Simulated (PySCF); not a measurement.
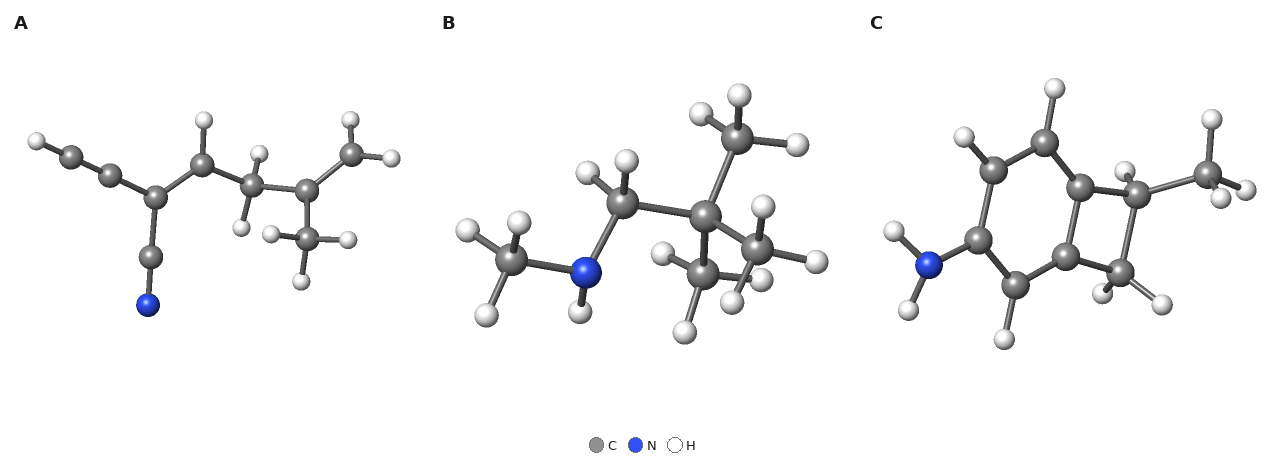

The picture comes from a calculation with PySCF.

```xyz
21
charge 0, multiplicity 1
C    -2.9086    0.1577   -0.5425
C    -1.8441   -0.2324    0.4653
C    -1.1275   -1.6145    0.2319
C     0.1617   -0.8343    0.1031
C     1.5216   -0.9594   -0.1171
C     2.2721    0.2372   -0.1346
N     3.6303    0.2031   -0.4012
C     1.6263    1.4769    0.0683
C     0.2496    1.5772    0.2916
C    -0.4677    0.3903    0.3071
H    -3.8022   -0.4798   -0.4470
H    -3.2257    1.2026   -0.3994
H    -2.5262    0.0626   -1.5711
H    -2.2449   -0.1455    1.4905
H    -1.4534   -2.1420   -0.6794
H    -1.1796   -2.3164    1.0798
H     2.0143   -1.9223   -0.2799
H     4.0978   -0.6734   -0.2110
H     4.1635    1.0062   -0.0953
H     2.2344    2.3860    0.0438
H    -0.2093    2.5574    0.4461
```

Which panel shows the molecule in this file?

Answer. C. The file holds C9H11N, `C[C@H]1Cc2cc(N)ccc21`.

Time and hardware: 3 timed runs behind this (inputs of 19 to 22 atoms) needed 35 s to 2.8 min of wall time each, on one thread (processor not recorded).
